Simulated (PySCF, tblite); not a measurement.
# C₅H₆BrNSi: geometry, infrared bands and NMR shifts

Wanted: the infrared bands and NMR shifts of C₅H₆BrNSi (`[SiH3]c1ccc(Br)cn1`), by calculation.

Programs: tblite 0.8.0 and PySCF 2.14.0, with density-fitted response routines of our own. Each step states its level of theory. These are calculated values for one molecule in the gas phase, unless marked as measured. Atoms count from 0, in the outputs and in this text.

**1. The molecule as given**

14 atoms, charge 0, multiplicity 1; geometry from: force field or distance geometry start.

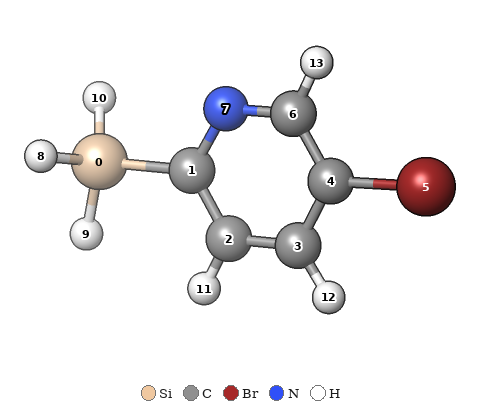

The starting geometry (silicon light orange, carbon grey, bromine red, nitrogen blue, hydrogen white), atoms numbered.

**2. Geometry optimisation with GFN2-xTB**

The job: settings as JSON, then the geometry in Å.

```
{"job": {"kind": "relax", "xc": "GFN2-xTB", "basis": "xTB"}, "charge": 0, "multiplicity": 1}
Si     2.539400    -0.115900     0.239700
C      0.685100    -0.010600     0.166600
C      0.001500    -0.190400    -1.019200
C     -1.388500    -0.105700    -1.078300
C     -2.090100     0.133800     0.102400
Br    -3.999600     0.247600     0.090200
C     -1.396400     0.307700     1.273500
N     -0.046700     0.232800     1.300400
H      3.066800     1.248300     0.335500
H      2.975900    -0.632100    -1.072100
H      2.975200    -0.990200     1.339500
H      0.538800    -0.384600    -1.932200
H     -1.957300    -0.241300    -1.976500
H     -1.904800     0.500200     2.208300
```

On the command line:

```bash
OMP_NUM_THREADS=1 python probes_run.py task.json out
```

One launch serves the whole session: the jobs run in the order shown.

Output:

```text
step      E/eV     max force
  0    -611.57596    2.703
  1    -611.67790    0.609
  2    -611.69249    0.359
  3    -611.70288    0.245
  4    -611.70938    0.211
  5    -611.71469    0.198
  6    -611.71767    0.125
  7    -611.71962    0.123
  8    -611.72127    0.132
  9    -611.72305    0.143
 10    -611.72512    0.116
 11    -611.72710    0.107
 12    -611.72852    0.095
 13    -611.72953    0.076
 14    -611.73052    0.089
 15    -611.73170    0.102
 16    -611.73297    0.095
 17    -611.73400    0.087
 18    -611.73473    0.089
 19    -611.73537    0.093
 20    -611.73609    0.086
 21    -611.73685    0.067
 22    -611.73757    0.070
 23    -611.73823    0.065
 24    -611.73880    0.083
 25    -611.73921    0.059
 26    -611.73943    0.034
 27    -611.73953    0.020
 28    -611.73960    0.022
 29    -611.73967    0.019
 30    -611.73973    0.017
 31    -611.73977    0.013
 32    -611.73978    0.007
```

Along the way:

```
step  energy from step 0 (eV)  largest force (eV/Å)
   0                   0.0000                2.7029
   1                  -0.1019                0.6089
   2                  -0.1165                0.3587
   3                  -0.1269                0.2449
   4                  -0.1334                0.2110
   5                  -0.1387                0.1981
   6                  -0.1417                0.1255
   7                  -0.1437                0.1230
   8                  -0.1453                0.1319
   9                  -0.1471                0.1427
  10                  -0.1492                0.1165
  11                  -0.1511                0.1068
  12                  -0.1526                0.0948
  13                  -0.1536                0.0761
  14                  -0.1546                0.0889
  15                  -0.1557                0.1015
  16                  -0.1570                0.0952
  17                  -0.1580                0.0869
  18                  -0.1588                0.0895
  19                  -0.1594                0.0934
  20                  -0.1601                0.0855
  21                  -0.1609                0.0665
  22                  -0.1616                0.0701
  23                  -0.1623                0.0652
  24                  -0.1628                0.0829
  25                  -0.1632                0.0585
  26                  -0.1635                0.0337
  27                  -0.1636                0.0199
  28                  -0.1636                0.0216
  29                  -0.1637                0.0195
  30                  -0.1638                0.0171
  31                  -0.1638                0.0130
  32                  -0.1638                0.0073
```

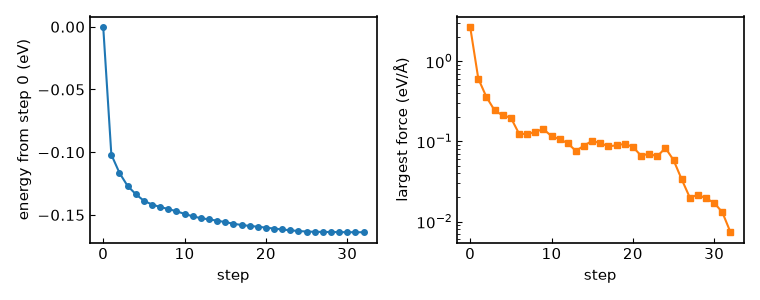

Energy and largest force along the relaxation.

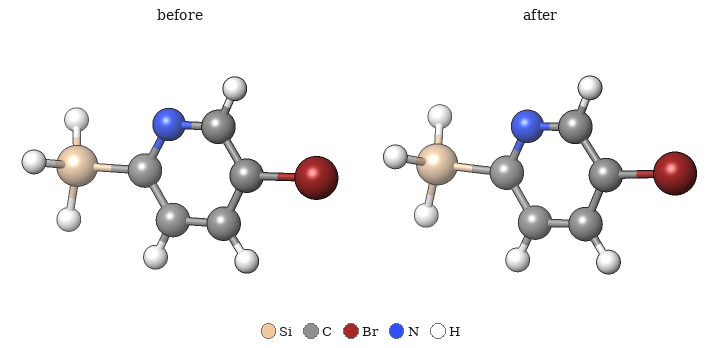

The geometry before (left) and after (right).

Distances of close pairs at the start and the end, largest changes first:

```
   bond  before (Å)  after (Å)  change (Å)
  C1–N7       1.371      1.331      -0.040
  C6–N7       1.352      1.315      -0.037
 Si0–C1       1.859      1.895      +0.037
  C4–C6       1.372      1.388      +0.016
Si0–H10       1.471      1.459      -0.012
  C1–C2       1.380      1.392      +0.012
  C2–C3       1.394      1.384      -0.010
 Si0–H9       1.476      1.466      -0.009
```

The next job starts from the end point, and lists it.

**3. Harmonic vibrations with GFN2-xTB**

The job: settings as JSON, then the geometry in Å.

```
{"job": {"kind": "ir", "xc": "GFN2-xTB", "basis": "xTB"}, "charge": 0, "multiplicity": 1}
Si     2.531366    -0.095351     0.259908
C      0.644198    -0.028431     0.098131
C     -0.051760    -0.197316    -1.095753
C     -1.433553    -0.114813    -1.102075
C     -2.071135     0.137445     0.101688
Br    -3.969682     0.264552     0.180322
C     -1.310184     0.294447     1.252370
N      0.002120     0.211375     1.239084
H      3.023858     1.269502     0.443683
H      3.058063    -0.656860    -0.988033
H      2.865999    -0.939580     1.401945
H      0.485339    -0.393225    -2.011402
H     -2.001399    -0.243618    -2.011986
H     -1.773909     0.491398     2.209953
```

Output:

```text
mode    cm-1     km/mol
  1      16.8      0.18
  2      68.6      0.21
  3     136.9      0.09
  4     234.8      2.58
  5     246.5      0.30
  6     257.6      2.48
  7     352.7      1.38
  8     421.5      4.22
  9     466.4     20.82
 10     545.1     67.24
 11     551.8     76.08
 12     603.8      1.06
 13     697.8      2.09
 14     726.2      1.53
 15     764.9    165.41
 16     771.5    208.45
 17     785.2    534.49
 18     809.4      2.86
 19     895.9      0.09
 20     922.9      0.29
 21     995.8     26.12
 22    1103.9     28.92
 23    1143.1      8.37
 24    1172.6     14.09
 25    1233.9      4.51
 26    1273.0      1.67
 27    1362.8     15.41
 28    1419.6     10.50
 29    1537.7      5.52
 30    1547.3     16.41
 31    2243.3    281.84
 32    2273.4    261.32
 33    2304.7    254.36
 34    3062.0     17.35
 35    3078.0     24.54
 36    3089.0     18.58
```

The strongest bands and the atoms that carry them (share of the mass-weighted mode):

```
cm⁻¹  km/mol                                 atoms
 545    67.2                     H10 46 %, H8 19 %
 552    76.1            H9 42 %, H8 30 %, Si0 10 %
 765   165.4                     H9 47 %, H10 44 %
 772   208.4            H8 55 %, H10 27 %, H9 13 %
 785   534.5  H9 38 %, H8 29 %, H10 17 %, Si0 10 %
2243   281.8                               H9 97 %
2273   261.3                               H8 97 %
2305   254.4                              H10 97 %
```

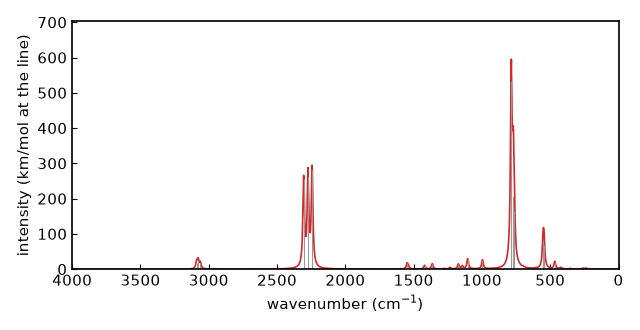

The infrared spectrum from these modes, unscaled. Lines are broadened to a width of 14 cm⁻¹ (Lorentzian).

**4. NMR shieldings: PBE0/pcSseg-1**

Settings changed since step 3:

```diff
@@ -1,2 +1,2 @@
-{"job": {"kind": "ir", "xc": "GFN2-xTB", "basis": "xTB"}, "charge": 0, "multiplicity": 1}
+{"job": {"kind": "nmr", "xc": "PBE0", "basis": "pcSseg-1"}, "charge": 0, "multiplicity": 1}
 Si     2.531366    -0.095351     0.259908
```

Level: GIAO PBE0/pcSseg-1 NMR shielding, non-relativistic, gas phase.

Output:

```text
coarse grid: 59600 points
cycle   1  E = -3111.4613339952  dE =  4.838e-02  |g| = 7.422e-01  |ddm| = 3.934e+00
cycle   2  E = -3111.4401108219  dE =  2.122e-02  |g| = 5.605e-01  |ddm| = 9.610e-01
cycle   3  E = -3111.4699230543  dE = -2.981e-02  |g| = 3.131e-01  |ddm| = 8.567e-01
cycle   4  E = -3111.4937945746  dE = -2.387e-02  |g| = 6.952e-02  |ddm| = 3.551e-01
cycle   5  E = -3111.4947080386  dE = -9.135e-04  |g| = 1.681e-02  |ddm| = 7.836e-02
cycle   6  E = -3111.4947814888  dE = -7.345e-05  |g| = 4.089e-03  |ddm| = 2.205e-02
cycle   7  E = -3111.4947847508  dE = -3.262e-06  |g| = 1.586e-03  |ddm| = 5.012e-03
final grid: 124264 points
cycle   8  E = -3111.4947755038  dE =  1.029e-06  |g| = 2.550e-03  |ddm| = 4.509e-03
cycle   9  E = -3111.4947719564  dE =  3.547e-06  |g| = 4.406e-03  |ddm| = 7.198e-03
cycle  10  E = -3111.4947772064  dE = -5.250e-06  |g| = 4.627e-04  |ddm| = 4.752e-03
cycle  11  E = -3111.4947772560  dE = -4.959e-08  |g| = 3.047e-05  |ddm| = 4.533e-04
cycle  12  E = -3111.4947772562  dE = -2.074e-10  |g| = 1.550e-05  |ddm| = 5.369e-05
converged SCF energy = -3111.4947772562

GIAO shielding tensors (ppm)
atom      isotropic    diamagn.    paramagn.     s11        s22        s33       span
  0 Si     422.238     880.082    -457.844    388.502    418.632    459.580     71.078
  1 C       21.899     254.917    -233.018    -77.690    -12.902    156.289    233.979
  2 C       49.261     256.735    -207.474    -68.131     51.728    164.185    232.316
  3 C       43.119     249.330    -206.211    -63.800     34.509    158.647    222.447
  4 C       42.824     259.863    -217.039    -49.977     54.945    123.505    173.482
  5 Br    2041.241    3120.858   -1079.618   1599.892   1622.100   2901.730   1301.838
  6 C       30.066     246.080    -216.014    -72.495     34.449    128.243    200.737
  7 N     -119.544     330.983    -450.527   -450.582   -191.125    283.074    733.655
  8 H       27.121      28.238      -1.116     24.236     25.265     31.863      7.626
  9 H       27.282      28.773      -1.491     23.494     26.561     31.792      8.298
 10 H       27.147      28.273      -1.126     23.585     25.904     31.952      8.367
 11 H       23.982      32.337      -8.355     20.554     22.511     28.880      8.325
 12 H       23.783      30.443      -6.660     19.165     22.296     29.888     10.723
 13 H       22.627      29.381      -6.753     17.431     20.849     29.603     12.173
```

Run time: 1.7 min. Hardware: 1 thread of Intel Xeon at 2.50GHz, shared host; peak memory 0.92 GiB.

The references, computed at this level on geometries of the same kind, shield at (ppm): 1H TMS 31.72, 13C TMS 186.9, 29Si TMS 349.2, 15N NH3 267.7, 79Br HBr 2622. Their shielding less the atom's gives the shift. The references are single molecules in the gas phase, so shifts against H2O, NH3, PH3, H3PO4 or CFCl3 are not on the usual liquid scales and can be off by tens of ppm. Atoms listed in one row are averaged.

```
      atoms                                          environment  σ (ppm)  δ (ppm)  δ scaled to CDCl3
         C1  substituted aromatic carbon next to a ring nitrogen     21.9    165.0              159.2
         C6                  aromatic CH next to a ring nitrogen     30.1    156.9              151.2
         C4                      aromatic carbon bearing bromine     42.8    144.1              123.9
         C3                                          aromatic CH     43.1    143.8              138.4
         C2                                          aromatic CH     49.3    137.7              132.4
        H13   hydrogen on an aromatic CH next to a ring nitrogen    22.63     9.09               8.67
        H12                           hydrogen on an aromatic CH    23.78     7.93               7.59
        H11                           hydrogen on an aromatic CH    23.98     7.74               7.40
H8, H9, H10                    hydrogen on a silicon bonded to C    27.18     4.53                  –
        Si0                             silicon bonded to C, 3 H    422.2    -73.1                  –
        Br5                                  bromine bonded to C     2041      581                  –
         N7                          pyridine-type ring nitrogen   -119.5    387.3                  –
```

The scaled column applies a straight-line fit of computed shieldings to shifts measured in CDCl3, with any fitted terms for Cl, Br or S neighbours (root-mean-square error 0.16 ppm for H, 1.9 ppm for C).

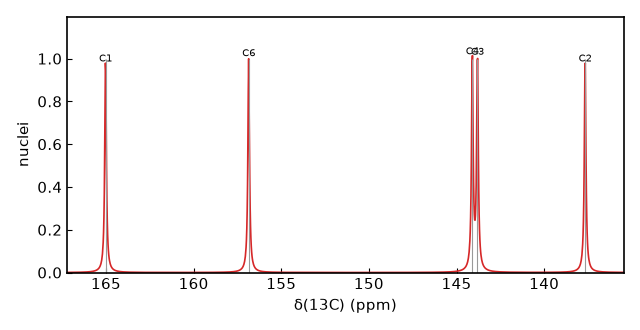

13C lines at the computed shifts, without couplings. Lines are broadened to a width of 0.11 ppm (Lorentzian).

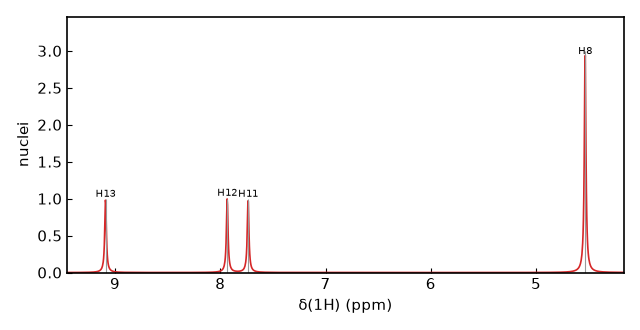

1H lines at the computed shifts, without couplings. Lines are broadened to a width of 0.02 ppm (Lorentzian).

The run also stored atomic charges by several schemes (e):

```
atoms  Mulliken    IAO  Hirshfeld  ESP fit
  Si0      0.58   0.62       0.31     0.25
   C1     -0.10  -0.14      -0.03     0.57
   C2     -0.13  -0.16      -0.04    -0.68
   C3      0.16  -0.13      -0.04     0.56
   C4     -0.34  -0.08       0.00    -0.74
  Br5     -0.08   0.01      -0.01     0.03
   C6      0.30  -0.01       0.01     0.81
   N7     -0.43  -0.27      -0.15    -0.79
```

Mulliken charges:

Si0 0.58; C1 -0.10; C2 -0.13; C3 0.16; C4 -0.34; Br5 -0.08; C6 0.30; N7 -0.43; H8 -0.08; H9 -0.11; H10 -0.07; H11 0.10; H12 0.10; H13 0.11

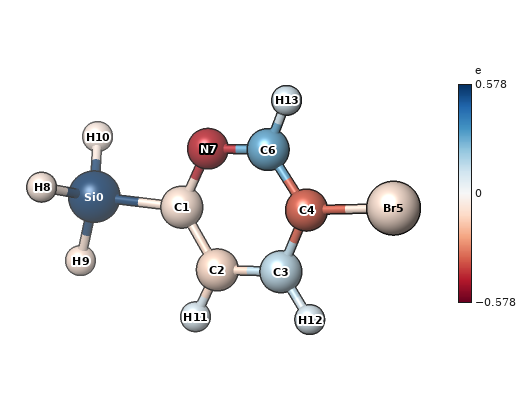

Mulliken charges, as colours on the atoms.

Mayer bond orders: Si0–C1 0.86, C1–C2 1.36, C2–C3 1.42, C3–C4 1.34, C4–Br5 1.04, C4–C6 1.31, C6–N7 1.52, N7–C1 1.37.

Ring of atoms C1, C2, C3, C4, C6, N7: NICS(0) -7.0, NICS(1) -10.7, NICS(1)zz -26.3 ppm (means of both faces).

The fields below are evaluated on a grid from the run's orbitals.

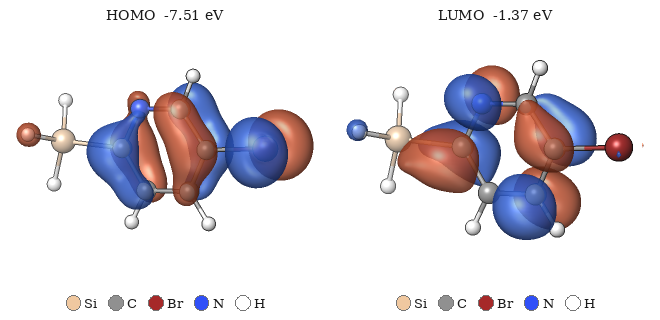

Frontier orbitals at PBE0/pcSseg-1; each surface holds 70 % of the orbital's density, blue and red mark the sign.

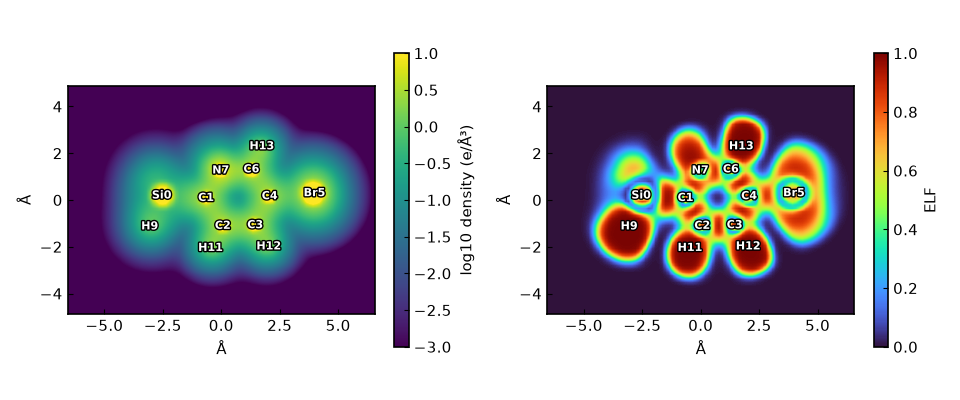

Density (left) and ELF (right) in a plane through or near 12 of the atoms.

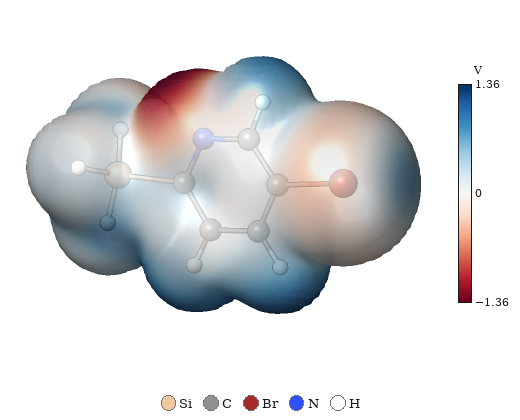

The potential that a unit positive charge feels on the 0.002 e/bohr³ surface, from -1.36 V near N7 to 1.23 V near H12.

**5. Summary of results**

| quantity | value |
| --- | --- |
| strongest single infrared mode (GFN2-xTB) | 785 cm⁻¹, 534 km/mol |
| zero-point energy (GFN2-xTB) | 55.9 kcal/mol |
| 13C shifts against TMS (PBE0/pcSseg-1) | 165.0, 156.9, 144.1, 143.8, 137.7 ppm |
| 1H shifts against TMS (PBE0/pcSseg-1, means over atoms taken as alike) | 9.09, 7.93, 7.74, 4.53 ppm |
| 29Si shifts against TMS (PBE0/pcSseg-1) | -73.1 ppm |
| 79Br shifts against HBr (PBE0/pcSseg-1) | 581 ppm |
| 15N shifts against NH3 (PBE0/pcSseg-1) | 387.3 ppm |
| surface potential, least and greatest | -1.36 V and 1.23 V |

**Reading.** Over 32 steps the energy fell by 0.164 eV; of the close pairs, C1–N7 changed most, 1.371 to 1.331 Å. No mode is imaginary among the 36: a minimum at this level. The strongest single mode, at 785 cm⁻¹, is carried by H9, H8, H10, Si0. Unscaled tight-binding wavenumbers are off by several per cent, some by more. Its intensities can rank the bands wrongly. C4 stands next to heavy halogen, whose spin-orbit shielding this run leaves out, so the computed shift lies too far downfield, most of all for carbon beside Br or I. At PBE0/pcSseg-1: The largest span, 1302 ppm, is at Br5, where the paramagnetic term is -1080 ppm. NICS(1)zz of -26 ppm above the planar ring from C1 marks a diatropic (aromatic) ring current. By nearest atom (PBE0/pcSseg-1), the HOMO sits on Br5 37 %; C1, C4 about 16 % each and the LUMO on N7 21 %; C1, C3, C4 about 18 % each. Spin-orbit coupling is left out, which matters for shieldings and couplings at and beside the heavy atoms.
